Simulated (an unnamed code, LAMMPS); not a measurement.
# A ladder of settings on free surface of ionic liquid triethylsulfonium formate with water at 440 K (81 atoms), part 2 of 3

Aim: see how far forces, energy and gap of free surface of ionic liquid triethylsulfonium formate with water at 440 K (81 atoms) move when the settings change, and what each change costs. A setting counts as converged where the r.m.s. difference of forces stays under 1 % of the r.m.s. force.

unnamed code; Kohn-Sham DFT, PBE+D3(BJ), PAW (set soft_2), plane waves.

The cell: 21 C, 3 S, 50 H and 7 O. The network of contacts between molecules at the start is that of the classical potential that made the cell. Only the Γ point is sampled in the main run, in a cell whose shortest periodic width is 9 Å.

So far. Step 3 (Plane-wave single point): The r.m.s. force component of 1.0 eV/Å sets the scale for the differences below.

## 4. K-mesh 2×2×1

Large cells are often run on few k-points; this run checks whether the reference had enough.

Input file input.yaml:

```yaml
crystal:
  lattice:
    - [8.82358, 0.0, 0.0]
    - [0.0, 8.82358, 0.0]
    - [0.0, 0.0, 21.67701]
  atoms:
    [... the 81 atom lines of step 3 ...]
kpoints:
  mp_grid: { grid: [2, 2, 1] }
hamiltonian:
  xc: pbe
  dispersion: d3bj
scf:
  occupations: { method: fermi_dirac, width: 0.025 }
output:
  forces: true
  populations: true
  dos:
    method: { smearing: { sigma: 0.1 } }
    de: 0.1
    projected: { site_lists: { C: [C], H: [H], O: [O], S: [S] } }
  eigenvalues: true
```

Command:

```sh
dft run input.yaml --threads 8 --pin off --max-ram 15872MiB --backend cpu --events-out ev --progress --plain --runs-dir out
```

Numbers of over 12 decimals in the logs are rounded to 6 here.

Log:

```text
[...]
Crystal: 81 atoms, lattice volume = 1687.676 Å³
Basis set: ecut = 420 eV, 32905 PW (Γ), exchange–correlation on 120×120×300 points (8 copies of the dense FFT grid, shifted against one another)
Bands: 178, of which v1, the nominal top of the filled ones, is band 97 counted from 1 (96 counted from 0)
Symmetry: 1 space group operations
[...]
k-points: 4
[...]
SCF iter   1: F=—  HF=-12745.927900 eV  |F-HF|=—  |Δ(HF+E_count)|=         —  Δρ=7.86e-3  dr2=2.64e0  ethr=1.77e-3  ⟨swp⟩=6.0  Hψ=3445  notcnv=0  defer=168
[...]
SCF iter  10: F=—  HF=-12744.798301 eV  |F-HF|=—  |Δ(HF+E_count)|=   4.24e-7  Δρ=3.19e-6  dr2=1.14e-7  ethr=5.48e-10  ⟨swp⟩=2.0  Hψ=793  notcnv=0  defer=299
SCF iter  11: F=-12744.798301 eV  HF=-12744.798301 eV  |F-HF|=1.31e-8  |Δ(HF+E_count)|=   5.52e-8  Δρ=1.58e-6  dr2=3.58e-8  ethr=5.15e-11  ⟨swp⟩=21.5  Hψ=5657  notcnv=0
SCF 1 converged in 11 iterations: F = -12744.798301 eV  dr2 = 3.58e-8
[...]
SCF converged after 11 iterations
Free energy (F): -12744.798301 eV
[...]
Internal energy: -12744.798301 eV  (E = F + TS)
E sigma→0 (E₀):  -12744.798301 eV
Fermi energy:    -0.770404 eV
[...]
Σ components = -12744.798301   (vs F -12744.798301, Δ=0.00e0)
--- Forces (eV/Å), atoms counted from 1 ---
  atom   1  C      1.79282345     0.39153185    -1.68961142
  atom   2  C      0.42031300     0.47401513     0.38047774
  atom   3  S     -1.24177119    -1.28013782    -2.65371426
  atom   4  C     -1.72485259    -1.58368439     0.91502248
[...]
atom  81  H      1.02334869     0.25487832     0.34055118
  max |Σ_I F_I| component: 3.67e-5 eV/Å
--- Band table (eV) ---
[...]
--- Löwdin populations: 81 sites ---
  site symbol       q [e]
     0      C      4.4478
     1      C      4.3534
     2      S      5.2995
[...]
80      H      0.6226
  spilling = 0.015229 (of n_electrons = 194.000000)
```

Elapsed: 19 s, on 8 threads of Arm Neoverse V2, shared host; peak memory 5.5 GiB.

Forces differ from the reference by 24 meV/Å r.m.s., 2.3 % of their size, over a tolerance of 1 %; the energy by -2.0 meV/atom and the gap by -0.049 eV. This is the tighter run, so the reference isn't converged in this setting (nor is this run shown to be).

## 5. Functional HSE06+D3(BJ)

HSE06 mixes in a quarter of exact exchange at short range, which counters self-interaction, at a higher cost. Besides, the parameters of the dispersion term change with the functional.

This step: Kohn-Sham DFT, HSE06+D3(BJ), PAW (set soft_2), plane waves (unnamed code).

input.yaml, the sections that differ from step 4:

```yaml
kpoints:
  mp_grid: { grid: [1, 1, 1] }
hamiltonian:
  xc: hse06
  dispersion: d3bj
output:
  forces: true
  populations: true
  dos:
    method: { smearing: { sigma: 0.15 } }
    de: 0.1
    projected: { site_lists: { C: [C], H: [H], O: [O], S: [S] } }
  eigenvalues: true
# crystal, scf: as in step 4
```

Log:

```text
exact exchange: scf.exx.singularity resolves to wigner_seitz, which cuts the screened interaction at the faces of the exchange supercell's Wigner-Seitz cell, so that each pair interacts once, at the shortest of its separations (the periodic images that this leaves out come, [...]
[...]
Crystal: 81 atoms, lattice volume = 1687.676 Å³
Basis set: ecut = 420 eV, 32905 PW (Γ), exchange–correlation on 120×120×300 points (8 copies of the dense FFT grid, shifted against one another)
Bands: 178, of which v1, the nominal top of the filled ones, is band 97 counted from 1 (96 counted from 0)
Symmetry: 1 space group operations
[...]
k-points: 1
[...]
SCF iter   1: F=—  HF=-12745.111566 eV  |F-HF|=—  |Δ(HF+E_count)|=         —  Δρ=7.81e-3  dr2=2.62e0  ethr=1.77e-3  ⟨swp⟩=12.0  Hψ=1146  notcnv=0
[...]
SCF iter   6: F=—  HF=-12743.990350 eV  |F-HF|=—  |Δ(HF+E_count)|=   1.03e-4  Δρ=2.03e-4  dr2=5.09e-4  ethr=2.07e-6  ⟨swp⟩=6.0  Hψ=386  notcnv=0  defer=2
SCF iter   7: F=-12743.990547 eV  HF=-12743.990570 eV  |F-HF|=2.28e-5  |Δ(HF+E_count)|=   2.20e-4  Δρ=9.47e-5  dr2=1.30e-4  ethr=2.63e-7  ⟨swp⟩=7.0  Hψ=395  notcnv=0  defer=1
SCF 1 stopped early in 7 iterations: F = -12743.990547 eV  dr2 = 1.30e-4
[...]
Exchange kernel: α = 0.2500, screened, ω = 0.2079 Å⁻¹, Wigner–Seitz truncation, v(0) = 898.4867 eV·Å³, q-mesh 1×1×1, nearest image of the exchange supercell L = 8.82 Å, pair-density grid 45×45×108, without the augmentation charges, whose exchange is taken in its separable form (sized by the pseudopotential files, 60×60×150 at the most)
Frozen-core exchange: fock
SCF iter   1: F=—  HF=-12745.861312 eV  |F-HF|=—  |Δ(HF+E_count)|=         —  Δρ=4.33e-3  dr2=2.74e-1  ethr=6.72e-7  ⟨swp⟩=17.0  Hψ=1213  notcnv=0
[...]
SCF iter   7: F=—  HF=-12745.824960 eV  |F-HF|=—  |Δ(HF+E_count)|=   4.00e-4  Δρ=4.83e-5  dr2=3.02e-5  ethr=4.19e-7  ⟨swp⟩=4.0  Hψ=323  notcnv=0
SCF iter   8: F=-12745.824954 eV  HF=-12745.824956 eV  |F-HF|=2.12e-6  |Δ(HF+E_count)|=   4.12e-6  Δρ=2.24e-5  dr2=1.22e-5  ethr=1.16e-8  ⟨swp⟩=7.0  Hψ=478  notcnv=0
SCF 2 stopped early in 8 iterations: F = -12745.824954 eV  dr2 = 1.22e-5
  Residual-converged pass: ⟨swp⟩=4.0  Hψ=393  notcnv=0  max |occ|·‖R‖ = 6.1e-6 eV (tolerance 6.7e-6 eV)  dr2=1.23e-5  dr2_onsite=2.61e-7  max |Δocc| = 0.0e0
[...]
hybrid outer 1: dexx = +6.303e-2 eV, tail = 5.87e-5 eV
[...]
Frozen-core exchange: fock
SCF iter   1: F=—  HF=-12745.824690 eV  |F-HF|=—  |Δ(HF+E_count)|=         —  Δρ=4.04e-5  dr2=2.67e-5  ethr=1.51e-7  ⟨swp⟩=10.0  Hψ=610  notcnv=0
[...]
SCF iter   5: F=-12745.824684 eV  HF=-12745.824684 eV  |F-HF|=1.13e-9  |Δ(HF+E_count)|=   1.53e-8  Δρ=6.04e-7  dr2=4.98e-9  ethr=3.03e-11  ⟨swp⟩=5.0  Hψ=339  notcnv=0  defer=1
SCF 3 converged in 5 iterations: F = -12745.824684 eV  dr2 = 4.98e-9
[...]
hybrid outer 2: dexx = +1.218e-6 eV, tail = 1.53e-8 eV, Δε = 1.97e-3 eV (about 3.83e-5 eV left of the loop's levels), ΔF = 1.20e-2 eV/Å (tail 1.10e-3)
[...]
Frozen-core exchange: fock
SCF iter   1: F=—  HF=-12745.824684 eV  |F-HF|=—  |Δ(HF+E_count)|=         —  Δρ=1.08e-6  dr2=8.28e-9  ethr=3.95e-11  ⟨swp⟩=13.0  Hψ=672  notcnv=0
[...]
SCF iter   2: F=-12745.824684 eV  HF=-12745.824684 eV  |F-HF|=1.06e-10  |Δ(HF+E_count)|=   2.11e-9  Δρ=2.94e-7  dr2=5.77e-10  ethr=4.16e-12  ⟨swp⟩=4.0  Hψ=310  notcnv=0
SCF 4 converged in 2 iterations: F = -12745.824684 eV  dr2 = 5.77e-10
[...]
hybrid SCF converged: 3 outer / 15 inner (+7 warm-up), last move |dexx| = 1.07e-9 eV, tail = 1.23e-9 eV
Stability not checked: this state was not tested for a lower state beside it, because the functional holds exact exchange (a hybrid, or Hartree-Fock), whose exchange loop this test does not read (fock_operator; see scf.lower_state_search)
Free energy (F): -12745.824684 eV
Frozen-core exchange: fock
[...]
Internal energy: -12745.824684 eV  (E = F + TS)
E sigma→0 (E₀):  -12745.824684 eV
Fermi energy:    -1.003553 eV
[...]
Σ components = -12745.824684   (vs F -12745.824684, Δ=0.00e0)
--- Forces (eV/Å), atoms counted from 1 ---
  atom   1  C      1.92345854     0.39174603    -1.79769169
  atom   2  C      0.42562801     0.38452224     0.49321114
  atom   3  S     -1.33225148    -1.40320790    -3.21607035
  atom   4  C     -1.74594053    -1.63797447     0.98171597
[...]
atom  81  H      1.58275337     0.19189559     0.45708989
  max |Σ_I F_I| component: 1.43e-4 eV/Å
--- Band table (eV) ---
[...]
--- Löwdin populations: 81 sites ---
  site symbol       q [e]
     0      C      4.4402
     1      C      4.3478
     2      S      5.3015
[...]
80      H      0.6127
  spilling = 0.015661 (of n_electrons = 194.000000)
```

Elapsed: 50 s, on 8 threads; peak memory 2.7 GiB; 6.2 min of CPU time.

Forces differ from the reference by 233 meV/Å r.m.s., 23 % of their size; the gap by +1.7 eV.

The run gave:

```yaml
free_energy: -12745.8247 eV
free_energy_per_atom: -157.3559 eV/atom
scf_cycles: 22
r_m_s_force_component: 1.092 eV/Å
longest_force: 4.582 eV/Å
fermi_energy: -1.004 eV
spacing_of_highest_filled_and_lowest_empty_level: 3.097 eV
spilling_of_the_projection: 0.01566
```

Length of the force by element and coordination:

```csv
element,coordination,atoms,mean length of the force (eV/Å),spread,least,most
C,all,21,2.34,0.888,0.756,4.28
C,3,3,2.57,0.443,2.03,3.12
C,4,18,2.30,0.936,0.756,4.28
H,all,50,1.16,0.558,0.397,3.52
O,all,7,2.15,1.21,0.644,4.58
O,1,6,2.40,1.13,1.00,4.58
O,2,1,0.644,0,0.644,0.644
S,all,3,3.28,0.531,2.54,3.75
```

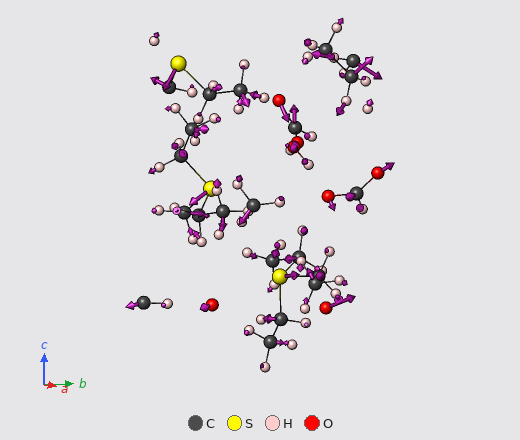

Forces as arrows; the longest in the cell is 4.58 eV/Å. Bonds to atoms that aren't drawn are left out.

Löwdin charges by element and coordination (they lack the spilled electrons, 0.038 e an atom on average):

```csv
element,coordination,atoms,mean charge (e),spread,least,most
C,all,21,-0.265,0.312,-0.485,0.511
C,3,3,0.483,0.0203,0.463,0.511
C,4,18,-0.389,0.0679,-0.485,-0.286
H,all,50,0.214,0.0599,0.0074,0.387
O,all,7,-0.618,0.0988,-0.837,-0.520
O,1,6,-0.581,0.0451,-0.644,-0.520
O,2,1,-0.837,0,-0.837,-0.837
S,all,3,0.743,0.0475,0.699,0.809
```

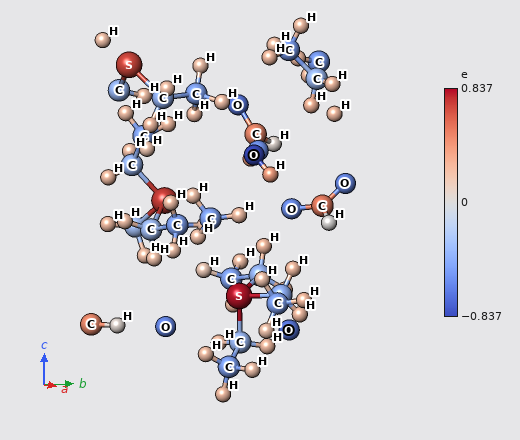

Atoms coloured by Löwdin charge. Bonds to atoms that aren't drawn are left out.

States in the cell by windows of 1 eV, zero at the Fermi level; the larger projections on atomic orbitals stand beside the total:

```csv
from (eV),to (eV),total,C p,H s,O p,S p
-10,-9,13.4,8.6,3.2,0.1,1.0
-9,-8,15.1,8.7,3.6,1.4,0.7
-8,-7,25.4,13.6,6.4,3.0,1.2
-7,-6,29.3,12.7,7.0,5.1,3.2
-6,-5,12.6,5.9,2.1,2.8,1.4
-5,-4,1.1,0.0,0.0,0.9,0.0
-4,-3,1.0,0.0,0.0,0.9,0.0
-3,-2,12.3,0.1,0.4,11.6,0.0
-2,-1,7.6,0.1,0.9,6.5,0.0
-1,1,0.0,0.0,0.0,0.0,0.0
1,2,7.6,2.2,0.5,0.0,2.7
2,3,8.4,1.5,1.4,0.0,1.6
3,4,12.7,1.8,3.1,0.1,0.4
4,5,26.5,3.7,5.2,0.6,0.5
```

Between -25 and -10 eV lie 76 more states.

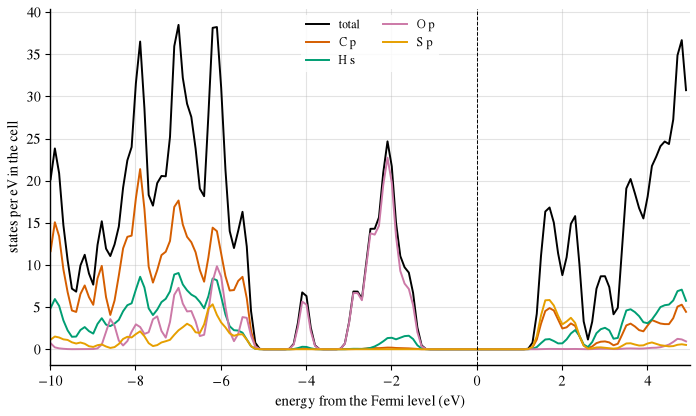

Total and projected density of states, with the broadening of the input.

The levels nearest the highest filled one (over half full), pooled over k-points and spins:

```csv
level less the highest filled one (eV),occupation
-0.591,2
-0.563,2
-0.468,2
-0.403,2
-0.208,2
0,2
3.10,0
3.18,0
3.31,0
3.43,0
3.68,0
3.83,0
```

## 6. Cutoff 300 eV

A lower cutoff means fewer plane waves; the question is what that does to the forces. It goes from 420 to 300 eV.

This step: Kohn-Sham DFT, PBE+D3(BJ), PAW (set soft_2), plane waves (unnamed code).

input.yaml, the sections that differ from step 5:

```yaml
hamiltonian:
  xc: pbe
  dispersion: d3bj
output:
  forces: true
  populations: true
  dos:
    method: { smearing: { sigma: 0.1 } }
    de: 0.1
    projected: { site_lists: { C: [C], H: [H], O: [O], S: [S] } }
  eigenvalues: true
basis:
  ecutwfc: "300 eV"
# crystal, kpoints, scf: as in step 5
```

Log:

```text
Warning: basis.ecutwfc = 300 eV is below the records' recommended 420 eV, and the density's cutoff is lower with it unless basis.ecutrho_ratio is high enough to keep the records' density cutoff: compare with a run at a higher cutoff
[...]
Crystal: 81 atoms, lattice volume = 1687.676 Å³
Basis set: ecut = 300 eV, 19965 PW (Γ), exchange–correlation on 100×100×250 points (8 copies of the dense FFT grid, shifted against one another)
Bands: 178, of which v1, the nominal top of the filled ones, is band 97 counted from 1 (96 counted from 0)
Symmetry: 1 space group operations
[...]
k-points: 1
[...]
SCF iter   1: F=—  HF=-12737.954292 eV  |F-HF|=—  |Δ(HF+E_count)|=         —  Δρ=8.57e-3  dr2=2.39e0  ethr=1.77e-3  ⟨swp⟩=6.0  Hψ=861  notcnv=0  defer=34
[...]
SCF iter  10: F=-12736.990032 eV  HF=-12736.990032 eV  |F-HF|=5.65e-8  |Δ(HF+E_count)|=   3.31e-7  Δρ=2.20e-6  dr2=4.72e-8  ethr=5.15e-11  ⟨swp⟩=19.0  Hψ=1373  notcnv=0
SCF 1 converged in 10 iterations: F = -12736.990032 eV  dr2 = 4.72e-8
[...]
SCF converged after 10 iterations
Free energy (F): -12736.990032 eV
[...]
Internal energy: -12736.990032 eV  (E = F + TS)
E sigma→0 (E₀):  -12736.990032 eV
Fermi energy:    -0.769729 eV
[...]
--- Forces (eV/Å), atoms counted from 1 ---
  atom   1  C      1.86899982     0.24708257    -1.72532711
  atom   2  C      0.30374463     0.56665272     0.42077340
  atom   3  S     -1.27015030    -1.27535834    -2.64572136
  atom   4  C     -1.71517839    -1.64090635     1.05506392
  atom   5  C      0.17629224     3.59552965    -2.24933775
  atom   6  C      2.28090746     1.77613901     2.50441974
  atom   7  C     -0.34616507     1.05388201    -1.06861022
  atom   8  H     -1.20226583    -1.07692684     0.36253104
  atom   9  H      0.18141985     0.18218341     0.84918430
  atom  10  H     -0.39138525     0.10936871     0.08429726
  atom  11  H     -0.23900082     0.05709111     0.13550390
  atom  12  H      1.27340577     0.54330640    -0.09818271
  atom  13  H      0.65295647     0.00645784     0.64521366
  atom  14  H     -0.08138938     0.32504430     0.48593340
[...]
atom  80  H     -0.80983786    -0.03606963     0.06521861
  atom  81  H      1.02008855     0.26065776     0.34199074
  max |Σ_I F_I| component: 6.83e-5 eV/Å
--- Band table (eV) ---
[...]
--- Löwdin populations: 81 sites ---
  site symbol       q [e]
     0      C      4.4485
     1      C      4.3545
     2      S      5.2991
[...]
80      H      0.6177
  spilling = 0.015110 (of n_electrons = 194.000000)
```

The job ended after 3.6 s (8 threads; peak memory 0.93 GiB; 25 s of CPU time).

The program notes that the cutoff lies under the one recommended for these potentials.

Forces differ from the reference by 74 meV/Å r.m.s., 7.2 % of their size, far over a tolerance of 1 %; the energy by +94 meV/atom. The setting is coarser than the default on purpose.

## 7. JTH PAW set (1380 eV)

Another set of potentials is tried, to see how much of the result hangs on them. Both sets freeze the same number of core electrons. Besides, the cutoff goes from 420 to 1380 eV.

This step: Kohn-Sham DFT, PBE+D3(BJ), PAW (jth set), plane waves (unnamed code).

input.yaml, the sections that differ from step 6:

```yaml
hamiltonian:
  xc: pbe
  dispersion: d3bj
  pseudopotentials: { kind: paw, source: jth }
output:
  forces: true
  populations: true
  dos:
    method: { smearing: { sigma: 0.15 } }
    de: 0.1
    projected: { site_lists: { C: [C], H: [H], O: [O], S: [S] } }
  eigenvalues: true
# crystal, kpoints, scf: as in step 6
# basis: removed
```

Log:

```text
Warning: <dir> the checks of this C dataset prove no rule for summing its radial tables, as where they were carried onto another mesh than they were made on, and Gregory's rule is taken, under which a leading mesh point left out moves its sums only by what lay on the interval it spanned. [...]
Warning: <dir> the checks of this S dataset prove no rule for summing its radial tables, as where they were carried onto another mesh than they were made on, and Gregory's rule is taken, under which a leading mesh point left out moves its sums only by what lay on the interval it spanned. [...]
Warning: <dir> the checks of this H dataset prove no rule for summing its radial tables, as where they were carried onto another mesh than they were made on, and Gregory's rule is taken, under which a leading mesh point left out moves its sums only by what lay on the interval it spanned. [...]
Warning: <dir> the checks of this O dataset prove no rule for summing its radial tables, as where they were carried onto another mesh than they were made on, and Gregory's rule is taken, under which a leading mesh point left out moves its sums only by what lay on the interval it spanned. [...]
[...]
Crystal: 81 atoms, lattice volume = 1687.676 Å³
Basis set: ecut = 1380 eV, 196507 PW (Γ), exchange–correlation on 320×320×750 points (8 copies of the dense FFT grid, shifted against one another)
Bands: 178, of which v1, the nominal top of the filled ones, is band 97 counted from 1 (96 counted from 0)
Symmetry: 1 space group operations
[...]
k-points: 1
[...]
SCF iter   1: F=—  HF=-12793.346353 eV  |F-HF|=—  |Δ(HF+E_count)|=         —  Δρ=8.68e-2  dr2=1.47e2  ethr=3.10e-3  ⟨swp⟩=10.0  Hψ=1543  notcnv=0  defer=29
[...]
SCF iter  11: F=—  HF=-12744.426988 eV  |F-HF|=—  |Δ(HF+E_count)|=   2.36e-6  Δρ=7.99e-6  dr2=7.58e-7  ethr=3.19e-9  ⟨swp⟩=2.0  Hψ=201  notcnv=0  defer=74
SCF iter  12: F=-12744.426988 eV  HF=-12744.426988 eV  |F-HF|=6.40e-9  |Δ(HF+E_count)|=   2.15e-7  Δρ=2.84e-6  dr2=9.56e-8  ethr=5.15e-11  ⟨swp⟩=26.0  Hψ=2331  notcnv=0
SCF 1 converged in 12 iterations: F = -12744.426988 eV  dr2 = 9.56e-8
[...]
SCF converged after 12 iterations
Free energy (F): -12744.426988 eV
[...]
Internal energy: -12744.426988 eV  (E = F + TS)
E sigma→0 (E₀):  -12744.426988 eV
Fermi energy:    -0.781471 eV
[...]
Σ components = -12744.426988   (vs F -12744.426988, Δ=0.00e0)
--- Forces (eV/Å), atoms counted from 1 ---
  atom   1  C      1.85396888     0.34757650    -1.74048652
  atom   2  C      0.37335354     0.50752499     0.37579497
  atom   3  S     -1.25987256    -1.28439372    -2.68884145
  atom   4  C     -1.71400685    -1.59079573     0.94232057
[...]
atom  81  H      0.95806150     0.25704828     0.35011097
  max |Σ_I F_I| component: 6.34e-5 eV/Å
--- Band table (eV) ---
[...]
--- Löwdin populations: 81 sites ---
  site symbol       q [e]
     0      C      4.4388
     1      C      4.3260
     2      S      5.3467
[...]
80      H      0.6219
  spilling = 0.015733 (of n_electrons = 194.000000)
```

It took 47 s on 8 threads; peak memory 12 GiB.

Notices of the run: radial quadrature taken.

Keys that differ from the reference: hamiltonian.pseudopotentials.kind = "paw" and hamiltonian.pseudopotentials.source = "jth".

Forces differ from the reference by 13 meV/Å r.m.s., 1.3 % of their size.

## 8. Cost against change

Differences are against the plane-wave reference (Kohn-Sham DFT, PBE+D3(BJ), PAW (set soft_2), plane waves), whose r.m.s. force component is 1.03 eV/Å. Energies are set beside the reference only for runs with its functional, potentials and electron count. Times are for 8 threads of Arm Neoverse V2, shared host. The reference's time includes Bader charges and grids, which some other runs skip.

```csv
run,"Δ force, r.m.s. (meV/Å)",share of r.m.s. force (%),Δ energy (meV/atom),Δ gap (eV),cycles,time,host memory (GiB)
reference,-,-,-,-,11,2.3 min,1.5
k-mesh 2×2×1,23.9,2.31,-1.99,-0.0488,11,19 s,5.5
functional HSE06+D3(BJ),233,22.5,-,1.68,22,50 s,2.7
cutoff 300 eV,74.3,7.19,94.4,0.0049,10,3.6 s,0.93
JTH PAW set (1380 eV),13.4,1.30,-,0.0021,12,47 s,12
```

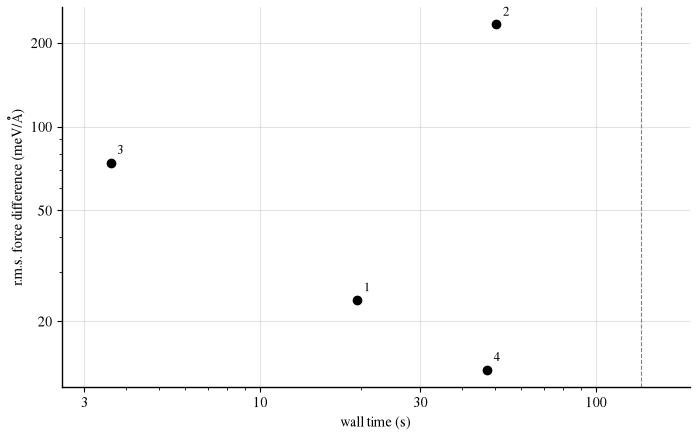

Force difference from the reference against wall time; the dashed line marks the reference's time. Points: 1 k-mesh 2×2×1; 2 functional HSE06+D3(BJ); 3 cutoff 300 eV; 4 JTH PAW set (1380 eV).

(Continued in part 3 of 3.)

[Logs are printed without paths, hosts, clocks, repeated set-up lines and the standing remarks that a program may print on its own settings, such as how far it seeks lower states.]

[Hosts, paths, dates, database ids (printed as entryN), source tags and the programs' standing remarks are cut or masked in the printed files.]
